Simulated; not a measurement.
# Strength of the C–C bond: C4H6F4 → 2 C2H3F2

Species: C4H6F4 `FC(F)CCC(F)F`, singlet; C2H3F2 `[CH2]C(F)F`, doublet. 

Shapes, held fixed at every level: PBE0-D4/def2-TZVP. Flexible molecules stand in one conformer, not always the lowest. Programs: an electronic-structure code. The zero-point and thermal change to 298 K, harmonic and unscaled (PBE0-D4/def2-TZVP), is -27.1 kJ/mol.

```
                level                   kind  ΔH(298 K) (kJ/mol)  less CCSD(T)/CBS estimate
          HF/def2-SVP           Hartree–Fock              +271.3                     -124.1
        HF/def2-TZVPP           Hartree–Fock              +251.7                     -143.7
     SPW92/def2-TZVPP                    LDA              +458.8                      +63.4
  BHLYP-D4/def2-TZVPP          global hybrid              +360.3                      -35.1
r2SCAN0-D4/def2-TZVPP          global hybrid              +354.1                      -41.3
     CCSD(T)/def2-SVP  coupled cluster or CI              +400.6                       +5.2
        CCSD/def2-SVP  coupled cluster or CI              +390.3                       -5.1
 CCSD(T)/CBS estimate  coupled cluster or CI              +395.4                        0.0
```

The highest level, CCSD(T)/CBS estimate, gives ΔH(298 K) = +395.4 kJ/mol; the levels span +251.7 to +458.8. The column of differences is taken from that level and isn't an error. Hartree–Fock misses the correlation of the pair that is broken and comes out low. No measured value is set beside it here. Open shells run unrestricted unless RO is named. The CBS estimate extrapolates MP2 from def2-TZVPP and def2-QZVPP and adds CCSD(T) − MP2 in the triple-zeta set, cores frozen.

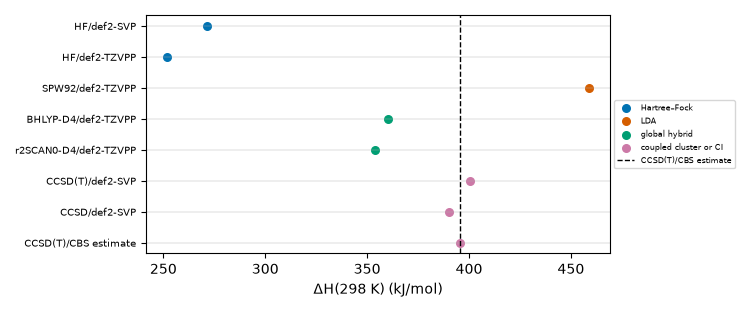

The values of the table, level by level.

Run times: 12 of the runs behind this (inputs of 7 to 14 atoms) took 1.1 s to 3.6 min of wall time each (median 5.6 s), on 2 threads of AMD EPYC 7R13 (where recorded), plus one NVIDIA H100 GPU for 7 of the runs. Of these: BHLYP-D4/def2-TZVPP single point (2 runs), 2.6 to 4.7 s each on 2 threads, plus one NVIDIA H100 GPU for one of the runs; PBE0-D4/def2-TZVP vibrational analysis (2 runs), 71 s to 3.6 min each on 2 threads, plus one NVIDIA H100 GPU for one of the runs. This isn't a like-for-like benchmark. Some hosts and some GPUs were shared, and the program was a development build.
